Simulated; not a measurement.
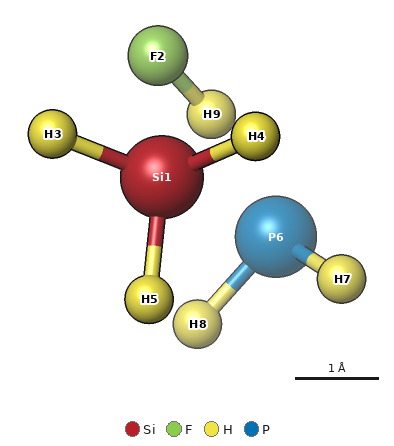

Figure 1. The starting structure (ball-and-stick view, seen at a tilt; atoms are numbered from 1 in the order of the input). Bond lengths as drawn: F–H 1.12 Å, H–P 1.42 Å and H–Si 1.48 to 1.50 Å.

# Molecular dynamics of SiPH6F (part 1 of 5)

SiPH6F, computed with RKS PBE0/def2-SVP.

It belongs to a series of runs on one base structure; here: dynamics from the highest image of the converged band. Figures and captions count atoms from 1; the log counts them from 0 in places.

Input file
```yaml
crystal:
  periodic: [false, false, false]
  atoms:
    - { symbol: Si, position_ang: [-0.208771, -0.148828, 0.049529] }
    - { symbol: F, position_ang: [0.027124, 0.902253, 1.647562] }
    - { symbol: H, position_ang: [1.253715, -0.420714, 0.174238] }
    - { symbol: H, position_ang: [-0.508773, 0.976242, -0.870717] }
    - { symbol: H, position_ang: [-0.715448, -1.423706, -0.553823] }
    - { symbol: P, position_ang: [-2.536818, -0.184937, 1.458889] }
    - { symbol: H, position_ang: [-2.961856, -0.049092, 0.110293] }
    - { symbol: H, position_ang: [-2.336047, -1.590638, 1.458156] }
    - { symbol: H, position_ang: [-1.051726, 0.627321, 1.769975] }
basis:
  gaussian: { orbitals: def2-SVP }
hamiltonian:
  xc: pbe0
md:
  timestep: 0.5
  n_steps: 200
  ensemble: nve
  temperature: 100.0
  initial_velocities: maxwell_boltzmann
  seed: 3845
```

Machine: 1 thread of Arm Neoverse N1, 24 GiB of memory available, shared host.

Command:
```bash
dft run input.yaml --threads 1 --pin off --max-ram 2048MiB --backend cpu --events-out ev --progress --plain --runs-dir out
```

What the program printed
```
Engine: dft, aarch64-unknown-linux-gnu
Functional definition: PBE0
  parameter a = 0.25
  parameter kappa = 0.804
  parameter beta = 0.06672455060314922
  exchange = (1 - a)*pbe_x(kappa = kappa, mu = beta*pi^2/3) + a*exact_x
  correlation = pbe_c(beta = beta)
821 factors; integrals over basis functions are off by at most 3.2e-4 eV
mean field evaluation 1: about -19961.1273 eV, gradient 2.3e1 eV
mean field evaluation 2: about -19960.3517 eV, gradient 3.4e1 eV
mean field evaluation 4: about -19962.0724 eV, gradient 9.1e-1 eV
mean field evaluation 8: about -19962.0777 eV, gradient 8.7e-3 eV
mean field -19962.07767870 eV, -733.5928239101 hartree, gradient 5.1e-5 eV, S^2 0.000000; 0 other end points of the search recorded, 0 dependent functions left out
the calculation of the forces begins
reference -19962.07770167 eV, -733.5928247541 hartree; 22, 22 occupied and 58, 58 virtual orbitals, 821 factors
md step     0: t =     0.00 fs  T =   100.0 K  F+E_penalty+E_count = -19962.07767870 eV  E_kin = 0.090482 eV  conserved = -19961.98719670 eV  (22 SCF iters)
these checks for a lower state are left out or cut short: starts, cluster_reference, orbital_swaps, neighbouring_geometries, increment
821 factors; integrals over basis functions are off by at most 3.3e-4 eV
mean field evaluation 16: about -19962.0765 eV, gradient 2.2e-2 eV
mean field -19962.07647326 eV, -733.5927796109 hartree, gradient 2.7e-5 eV, S^2 0.000000; 0 other end points of the search recorded, 0 dependent functions left out
the calculation of the forces begins
reference -19962.07649622 eV, -733.5927804546 hartree; 22, 22 occupied and 58, 58 virtual orbitals, 821 factors
md step     1: t =     0.50 fs  T =    98.7 K  F+E_penalty+E_count = -19962.07647326 eV  E_kin = 0.089292 eV  conserved = -19961.98718110 eV  (24 SCF iters)
[... from here on the SCF iterations and repeated set-up lines of each step are left out, up to the last step ...]
md step     2: t =     1.00 fs  T =    94.5 K  F+E_penalty+E_count = -19962.07269157 eV  E_kin = 0.085549 eV  conserved = -19961.98714291 eV  (24 SCF iters)
md step     3: t =     1.50 fs  T =    88.2 K  F+E_penalty+E_count = -19962.06692803 eV  E_kin = 0.079838 eV  conserved = -19961.98709004 eV  (24 SCF iters)
md step     4: t =     2.00 fs  T =    80.7 K  F+E_penalty+E_count = -19962.06001788 eV  E_kin = 0.072987 eV  conserved = -19961.98703100 eV  (24 SCF iters)
md step     5: t =     2.50 fs  T =    72.8 K  F+E_penalty+E_count = -19962.05288992 eV  E_kin = 0.065914 eV  conserved = -19961.98697637 eV  (24 SCF iters)
md step     6: t =     3.00 fs  T =    65.7 K  F+E_penalty+E_count = -19962.04640834 eV  E_kin = 0.059474 eV  conserved = -19961.98693429 eV  (22 SCF iters)
md step     7: t =     3.50 fs  T =    60.0 K  F+E_penalty+E_count = -19962.04123834 eV  E_kin = 0.054327 eV  conserved = -19961.98691093 eV  (22 SCF iters)
md step     8: t =     4.00 fs  T =    56.2 K  F+E_penalty+E_count = -19962.03774843 eV  E_kin = 0.050839 eV  conserved = -19961.98690969 eV  (22 SCF iters)
md step     9: t =     4.50 fs  T =    54.2 K  F+E_penalty+E_count = -19962.03596281 eV  E_kin = 0.049034 eV  conserved = -19961.98692903 eV  (22 SCF iters)
md step    10: t =     5.00 fs  T =    53.7 K  F+E_penalty+E_count = -19962.03557634 eV  E_kin = 0.048611 eV  conserved = -19961.98696491 eV  (22 SCF iters)
md step    11: t =     5.50 fs  T =    54.2 K  F+E_penalty+E_count = -19962.03602268 eV  E_kin = 0.049013 eV  conserved = -19961.98701004 eV  (22 SCF iters)
md step    12: t =     6.00 fs  T =    54.7 K  F+E_penalty+E_count = -19962.03659179 eV  E_kin = 0.049537 eV  conserved = -19961.98705521 eV  (22 SCF iters)
md step    13: t =     6.50 fs  T =    54.7 K  F+E_penalty+E_count = -19962.03657691 eV  E_kin = 0.049487 eV  conserved = -19961.98709010 eV  (24 SCF iters)
md step    14: t =     7.00 fs  T =    53.4 K  F+E_penalty+E_count = -19962.03543140 eV  E_kin = 0.048324 eV  conserved = -19961.98710718 eV  (24 SCF iters)
md step    15: t =     7.50 fs  T =    50.6 K  F+E_penalty+E_count = -19962.03289879 eV  E_kin = 0.045798 eV  conserved = -19961.98710067 eV  (24 SCF iters)
md step    16: t =     8.00 fs  T =    46.4 K  F+E_penalty+E_count = -19962.02909630 eV  E_kin = 0.042026 eV  conserved = -19961.98707012 eV  (24 SCF iters)
md step    17: t =     8.50 fs  T =    41.4 K  F+E_penalty+E_count = -19962.02451890 eV  E_kin = 0.037498 eV  conserved = -19961.98702063 eV  (22 SCF iters)
md step    18: t =     9.00 fs  T =    36.5 K  F+E_penalty+E_count = -19962.01995580 eV  E_kin = 0.032993 eV  conserved = -19961.98696311 eV  (23 SCF iters)
md step    19: t =     9.50 fs  T =    32.5 K  F+E_penalty+E_count = -19962.01632465 eV  E_kin = 0.029415 eV  conserved = -19961.98690995 eV  (24 SCF iters)
md step    20: t =    10.00 fs  T =    30.5 K  F+E_penalty+E_count = -19962.01446631 eV  E_kin = 0.027592 eV  conserved = -19961.98687408 eV  (23 SCF iters)
md step    21: t =    10.50 fs  T =    31.0 K  F+E_penalty+E_count = -19962.01494621 eV  E_kin = 0.028082 eV  conserved = -19961.98686419 eV  (23 SCF iters)
md step    22: t =    11.00 fs  T =    34.3 K  F+E_penalty+E_count = -19962.01792316 eV  E_kin = 0.031042 eV  conserved = -19961.98688164 eV  (23 SCF iters)
md step    23: t =    11.50 fs  T =    40.0 K  F+E_penalty+E_count = -19962.02312436 eV  E_kin = 0.036203 eV  conserved = -19961.98692137 eV  (22 SCF iters)
md step    24: t =    12.00 fs  T =    47.5 K  F+E_penalty+E_count = -19962.02992602 eV  E_kin = 0.042953 eV  conserved = -19961.98697279 eV  (22 SCF iters)
md step    25: t =    12.50 fs  T =    55.8 K  F+E_penalty+E_count = -19962.03751400 eV  E_kin = 0.050490 eV  conserved = -19961.98702406 eV  (24 SCF iters)
md step    26: t =    13.00 fs  T =    64.1 K  F+E_penalty+E_count = -19962.04507092 eV  E_kin = 0.058006 eV  conserved = -19961.98706462 eV  (24 SCF iters)
md step    27: t =    13.50 fs  T =    71.7 K  F+E_penalty+E_count = -19962.05194322 eV  E_kin = 0.064856 eV  conserved = -19961.98708692 eV  (24 SCF iters)
md step    28: t =    14.00 fs  T =    78.1 K  F+E_penalty+E_count = -19962.05775708 eV  E_kin = 0.070668 eV  conserved = -19961.98708897 eV  (24 SCF iters)
md step    29: t =    14.50 fs  T =    83.3 K  F+E_penalty+E_count = -19962.06246504 eV  E_kin = 0.075394 eV  conserved = -19961.98707137 eV  (24 SCF iters)
md step    30: t =    15.00 fs  T =    87.6 K  F+E_penalty+E_count = -19962.06633651 eV  E_kin = 0.079299 eV  conserved = -19961.98703775 eV  (24 SCF iters)
md step    31: t =    15.50 fs  T =    91.6 K  F+E_penalty+E_count = -19962.06990050 eV  E_kin = 0.082907 eV  conserved = -19961.98699365 eV  (24 SCF iters)
md step    32: t =    16.00 fs  T =    96.1 K  F+E_penalty+E_count = -19962.07385797 eV  E_kin = 0.086912 eV  conserved = -19961.98694575 eV  (24 SCF iters)
md step    33: t =    16.50 fs  T =   101.8 K  F+E_penalty+E_count = -19962.07897667 eV  E_kin = 0.092076 eV  conserved = -19961.98690082 eV  (25 SCF iters)
md step    34: t =    17.00 fs  T =   109.5 K  F+E_penalty+E_count = -19962.08598173 eV  E_kin = 0.099116 eV  conserved = -19961.98686617 eV  (25 SCF iters)
md step    35: t =    17.50 fs  T =   120.0 K  F+E_penalty+E_count = -19962.09544763 eV  E_kin = 0.108601 eV  conserved = -19961.98684679 eV  (25 SCF iters)
md step    36: t =    18.00 fs  T =   133.6 K  F+E_penalty+E_count = -19962.10771026 eV  E_kin = 0.120863 eV  conserved = -19961.98684772 eV  (25 SCF iters)
md step    37: t =    18.50 fs  T =   150.2 K  F+E_penalty+E_count = -19962.12279908 eV  E_kin = 0.135928 eV  conserved = -19961.98687122 eV  (25 SCF iters)
md step    38: t =    19.00 fs  T =   169.6 K  F+E_penalty+E_count = -19962.14040715 eV  E_kin = 0.153490 eV  conserved = -19961.98691720 eV  (24 SCF iters)
md step    39: t =    19.50 fs  T =   191.1 K  F+E_penalty+E_count = -19962.15990161 eV  E_kin = 0.172919 eV  conserved = -19961.98698304 eV  (24 SCF iters)
md step    40: t =    20.00 fs  T =   213.6 K  F+E_penalty+E_count = -19962.18037776 eV  E_kin = 0.193315 eV  conserved = -19961.98706318 eV  (24 SCF iters)
md step    41: t =    20.50 fs  T =   236.1 K  F+E_penalty+E_count = -19962.20075546 eV  E_kin = 0.213607 eV  conserved = -19961.98714874 eV  (24 SCF iters)
md step    42: t =    21.00 fs  T =   257.2 K  F+E_penalty+E_count = -19962.21991819 eV  E_kin = 0.232689 eV  conserved = -19961.98722956 eV  (24 SCF iters)
md step    43: t =    21.50 fs  T =   275.8 K  F+E_penalty+E_count = -19962.23688528 eV  E_kin = 0.249593 eV  conserved = -19961.98729181 eV  (24 SCF iters)
md step    44: t =    22.00 fs  T =   291.4 K  F+E_penalty+E_count = -19962.25102249 eV  E_kin = 0.263703 eV  conserved = -19961.98731962 eV  (24 SCF iters)
md step    45: t =    22.50 fs  T =   303.9 K  F+E_penalty+E_count = -19962.26227502 eV  E_kin = 0.274978 eV  conserved = -19961.98729665 eV  (24 SCF iters)
md step    46: t =    23.00 fs  T =   314.1 K  F+E_penalty+E_count = -19962.27139057 eV  E_kin = 0.284178 eV  conserved = -19961.98721272 eV  (24 SCF iters)
md step    47: t =    23.50 fs  T =   323.8 K  F+E_penalty+E_count = -19962.28004825 eV  E_kin = 0.292978 eV  conserved = -19961.98706981 eV  (24 SCF iters)
md step    48: t =    24.00 fs  T =   335.9 K  F+E_penalty+E_count = -19962.29078310 eV  E_kin = 0.303891 eV  conserved = -19961.98689215 eV  (24 SCF iters)
md step    49: t =    24.50 fs  T =   353.5 K  F+E_penalty+E_count = -19962.30658560 eV  E_kin = 0.319860 eV  conserved = -19961.98672522 eV  (24 SCF iters)
md step    50: t =    25.00 fs  T =   379.7 K  F+E_penalty+E_count = -19962.33017676 eV  E_kin = 0.343549 eV  conserved = -19961.98662737 eV  (24 SCF iters)
md step    51: t =    25.50 fs  T =   416.1 K  F+E_penalty+E_count = -19962.36312881 eV  E_kin = 0.376485 eV  conserved = -19961.98664427 eV  (24 SCF iters)
md step    52: t =    26.00 fs  T =   462.4 K  F+E_penalty+E_count = -19962.40519111 eV  E_kin = 0.418406 eV  conserved = -19961.98678549 eV  (23 SCF iters)
md step    53: t =    26.50 fs  T =   516.3 K  F+E_penalty+E_count = -19962.45416732 eV  E_kin = 0.467152 eV  conserved = -19961.98701536 eV  (23 SCF iters)
md step    54: t =    27.00 fs  T =   573.8 K  F+E_penalty+E_count = -19962.50646514 eV  E_kin = 0.519197 eV  conserved = -19961.98726843 eV  (23 SCF iters)
md step    55: t =    27.50 fs  T =   630.7 K  F+E_penalty+E_count = -19962.55810277 eV  E_kin = 0.570626 eV  conserved = -19961.98747657 eV  (23 SCF iters)
md step    56: t =    28.00 fs  T =   683.2 K  F+E_penalty+E_count = -19962.60576188 eV  E_kin = 0.618168 eV  conserved = -19961.98759424 eV  (23 SCF iters)
md step    57: t =    28.50 fs  T =   729.3 K  F+E_penalty+E_count = -19962.64751220 eV  E_kin = 0.659905 eV  conserved = -19961.98760726 eV  (23 SCF iters)
md step    58: t =    29.00 fs  T =   768.7 K  F+E_penalty+E_count = -19962.68305489 eV  E_kin = 0.695524 eV  conserved = -19961.98753043 eV  (23 SCF iters)
md step    59: t =    29.50 fs  T =   802.5 K  F+E_penalty+E_count = -19962.71353410 eV  E_kin = 0.726142 eV  conserved = -19961.98739250 eV  (23 SCF iters)
md step    60: t =    30.00 fs  T =   833.2 K  F+E_penalty+E_count = -19962.74109851 eV  E_kin = 0.753871 eV  conserved = -19961.98722720 eV  (23 SCF iters)
md step    61: t =    30.50 fs  T =   863.5 K  F+E_penalty+E_count = -19962.76837390 eV  E_kin = 0.781308 eV  conserved = -19961.98706558 eV  (23 SCF iters)
md step    62: t =    31.00 fs  T =   896.3 K  F+E_penalty+E_count = -19962.79796239 eV  E_kin = 0.811028 eV  conserved = -19961.98693403 eV  (23 SCF iters)
md step    63: t =    31.50 fs  T =   934.1 K  F+E_penalty+E_count = -19962.83201510 eV  E_kin = 0.845162 eV  conserved = -19961.98685335 eV  (23 SCF iters)
md step    64: t =    32.00 fs  T =   978.2 K  F+E_penalty+E_count = -19962.87189200 eV  E_kin = 0.885053 eV  conserved = -19961.98683879 eV  (23 SCF iters)
md step    65: t =    32.50 fs  T =  1028.9 K  F+E_penalty+E_count = -19962.91791246 eV  E_kin = 0.931012 eV  conserved = -19961.98690007 eV  (23 SCF iters)
md step    66: t =    33.00 fs  T =  1085.5 K  F+E_penalty+E_count = -19962.96920913 eV  E_kin = 0.982171 eV  conserved = -19961.98703829 eV  (23 SCF iters)
md step    67: t =    33.50 fs  T =  1145.5 K  F+E_penalty+E_count = -19963.02372322 eV  E_kin = 1.036480 eV  conserved = -19961.98724288 eV  (23 SCF iters)
md step    68: t =    34.00 fs  T =  1205.7 K  F+E_penalty+E_count = -19963.07839094 eV  E_kin = 1.090904 eV  conserved = -19961.98748742 eV  (23 SCF iters)
md step    69: t =    34.50 fs  T =  1262.0 K  F+E_penalty+E_count = -19963.12957281 eV  E_kin = 1.141844 eV  conserved = -19961.98772857 eV  (22 SCF iters)
md step    70: t =    35.00 fs  T =  1310.6 K  F+E_penalty+E_count = -19963.17373728 eV  E_kin = 1.185827 eV  conserved = -19961.98790996 eV  (22 SCF iters)
md step    71: t =    35.50 fs  T =  1348.7 K  F+E_penalty+E_count = -19963.20832875 eV  E_kin = 1.220355 eV  conserved = -19961.98797384 eV  (22 SCF iters)
md step    72: t =    36.00 fs  T =  1375.7 K  F+E_penalty+E_count = -19963.23262843 eV  E_kin = 1.244746 eV  conserved = -19961.98788209 eV  (23 SCF iters)
md step    73: t =    36.50 fs  T =  1393.3 K  F+E_penalty+E_count = -19963.24829262 eV  E_kin = 1.260652 eV  conserved = -19961.98764101 eV  (22 SCF iters)
md step    74: t =    37.00 fs  T =  1405.7 K  F+E_penalty+E_count = -19963.25921357 eV  E_kin = 1.271899 eV  conserved = -19961.98731498 eV  (22 SCF iters)
md step    75: t =    37.50 fs  T =  1418.5 K  F+E_penalty+E_count = -19963.27051203 eV  E_kin = 1.283498 eV  conserved = -19961.98701402 eV  (22 SCF iters)
md step    76: t =    38.00 fs  T =  1436.8 K  F+E_penalty+E_count = -19963.28686617 eV  E_kin = 1.300014 eV  conserved = -19961.98685179 eV  (22 SCF iters)
md step    77: t =    38.50 fs  T =  1463.2 K  F+E_penalty+E_count = -19963.31082613 eV  E_kin = 1.323940 eV  conserved = -19961.98688637 eV  (22 SCF iters)
md step    78: t =    39.00 fs  T =  1497.4 K  F+E_penalty+E_count = -19963.34194243 eV  E_kin = 1.354850 eV  conserved = -19961.98709228 eV  (22 SCF iters)
md step    79: t =    39.50 fs  T =  1536.0 K  F+E_penalty+E_count = -19963.37715047 eV  E_kin = 1.389776 eV  conserved = -19961.98737416 eV  (22 SCF iters)
md step    80: t =    40.00 fs  T =  1574.4 K  F+E_penalty+E_count = -19963.41218483 eV  E_kin = 1.424565 eV  conserved = -19961.98761994 eV  (22 SCF iters)
md step    81: t =    40.50 fs  T =  1608.6 K  F+E_penalty+E_count = -19963.44326642 eV  E_kin = 1.455515 eV  conserved = -19961.98775137 eV  (22 SCF iters)
md step    82: t =    41.00 fs  T =  1636.3 K  F+E_penalty+E_count = -19963.46831425 eV  E_kin = 1.480569 eV  conserved = -19961.98774549 eV  (22 SCF iters)
md step    83: t =    41.50 fs  T =  1657.5 K  F+E_penalty+E_count = -19963.48733990 eV  E_kin = 1.499714 eV  conserved = -19961.98762636 eV  (22 SCF iters)
md step    84: t =    42.00 fs  T =  1674.0 K  F+E_penalty+E_count = -19963.50212771 eV  E_kin = 1.514686 eV  conserved = -19961.98744139 eV  (22 SCF iters)
md step    85: t =    42.50 fs  T =  1689.1 K  F+E_penalty+E_count = -19963.51553348 eV  E_kin = 1.528293 eV  conserved = -19961.98724013 eV  (22 SCF iters)
md step    86: t =    43.00 fs  T =  1706.0 K  F+E_penalty+E_count = -19963.53072306 eV  E_kin = 1.543662 eV  conserved = -19961.98706125 eV  (22 SCF iters)
md step    87: t =    43.50 fs  T =  1728.1 K  F+E_penalty+E_count = -19963.55055209 eV  E_kin = 1.563622 eV  conserved = -19961.98693012 eV  (22 SCF iters)
md step    88: t =    44.00 fs  T =  1757.6 K  F+E_penalty+E_count = -19963.57715104 eV  E_kin = 1.590292 eV  conserved = -19961.98685861 eV  (22 SCF iters)
md step    89: t =    44.50 fs  T =  1795.8 K  F+E_penalty+E_count = -19963.61170857 eV  E_kin = 1.624858 eV  conserved = -19961.98685015 eV  (22 SCF iters)
md step    90: t =    45.00 fs  T =  1842.9 K  F+E_penalty+E_count = -19963.65439929 eV  E_kin = 1.667497 eV  conserved = -19961.98690191 eV  (23 SCF iters)
md step    91: t =    45.50 fs  T =  1898.1 K  F+E_penalty+E_count = -19963.70441161 eV  E_kin = 1.717404 eV  conserved = -19961.98700803 eV  (22 SCF iters)
md step    92: t =    46.00 fs  T =  1959.4 K  F+E_penalty+E_count = -19963.76003746 eV  E_kin = 1.772877 eV  conserved = -19961.98716006 eV  (22 SCF iters)
md step    93: t =    46.50 fs  T =  2024.1 K  F+E_penalty+E_count = -19963.81881018 eV  E_kin = 1.831463 eV  conserved = -19961.98734679 eV  (23 SCF iters)
md step    94: t =    47.00 fs  T =  2089.0 K  F+E_penalty+E_count = -19963.87769558 eV  E_kin = 1.890142 eV  conserved = -19961.98755349 eV  (22 SCF iters)
md step    95: t =    47.50 fs  T =  2150.3 K  F+E_penalty+E_count = -19963.93335316 eV  E_kin = 1.945595 eV  conserved = -19961.98775813 eV  (22 SCF iters)
md step    96: t =    48.00 fs  T =  2204.4 K  F+E_penalty+E_count = -19963.98249820 eV  E_kin = 1.994566 eV  conserved = -19961.98793187 eV  (22 SCF iters)
md step    97: t =    48.50 fs  T =  2248.3 K  F+E_penalty+E_count = -19964.02236976 eV  E_kin = 2.034330 eV  conserved = -19961.98804006 eV  (22 SCF iters)
md step    98: t =    49.00 fs  T =  2280.3 K  F+E_penalty+E_count = -19964.05127444 eV  E_kin = 2.063225 eV  conserved = -19961.98804898 eV  (22 SCF iters)
md step    99: t =    49.50 fs  T =  2300.1 K  F+E_penalty+E_count = -19964.06909811 eV  E_kin = 2.081160 eV  conserved = -19961.98793766 eV  (23 SCF iters)
md step   100: t =    50.00 fs  T =  2309.7 K  F+E_penalty+E_count = -19964.07759903 eV  E_kin = 2.089885 eV  conserved = -19961.98771372 eV  (23 SCF iters)
md step   101: t =    50.50 fs  T =  2313.0 K  F+E_penalty+E_count = -19964.08025048 eV  E_kin = 2.092826 eV  conserved = -19961.98742458 eV  (23 SCF iters)
md step   102: t =    51.00 fs  T =  2314.6 K  F+E_penalty+E_count = -19964.08147928 eV  E_kin = 2.094326 eV  conserved = -19961.98715287 eV  (22 SCF iters)
md step   103: t =    51.50 fs  T =  2319.1 K  F+E_penalty+E_count = -19964.08539416 eV  E_kin = 2.098401 eV  conserved = -19961.98699350 eV  (23 SCF iters)
md step   104: t =    52.00 fs  T =  2329.1 K  F+E_penalty+E_count = -19964.09439934 eV  E_kin = 2.107403 eV  conserved = -19961.98699595 eV  (26 SCF iters)
md step   105: t =    52.50 fs  T =  2344.3 K  F+E_penalty+E_count = -19964.10836163 eV  E_kin = 2.121204 eV  conserved = -19961.98715746 eV  (26 SCF iters)
md step   106: t =    53.00 fs  T =  2362.1 K  F+E_penalty+E_count = -19964.12469159 eV  E_kin = 2.137281 eV  conserved = -19961.98741041 eV  (25 SCF iters)
md step   107: t =    53.50 fs  T =  2378.0 K  F+E_penalty+E_count = -19964.13936116 eV  E_kin = 2.151701 eV  conserved = -19961.98766016 eV  (26 SCF iters)
md step   108: t =    54.00 fs  T =  2387.8 K  F+E_penalty+E_count = -19964.14834078 eV  E_kin = 2.160514 eV  conserved = -19961.98782692 eV  (27 SCF iters)
md step   109: t =    54.50 fs  T =  2388.3 K  F+E_penalty+E_count = -19964.14883532 eV  E_kin = 2.160964 eV  conserved = -19961.98787115 eV  (27 SCF iters)
md step   110: t =    55.00 fs  T =  2378.5 K  F+E_penalty+E_count = -19964.13992098 eV  E_kin = 2.152124 eV  conserved = -19961.98779715 eV  (22 SCF iters)
md step   111: t =    55.50 fs  T =  2359.5 K  F+E_penalty+E_count = -19964.12253048 eV  E_kin = 2.134894 eV  conserved = -19961.98763691 eV  (22 SCF iters)
```

Cost: the PBE0/def2-SVP dynamics run behind this (9 atoms in its input) took 13 min (wall time) on one thread of Arm Neoverse N1. The machine was shared, and the program was a development build.
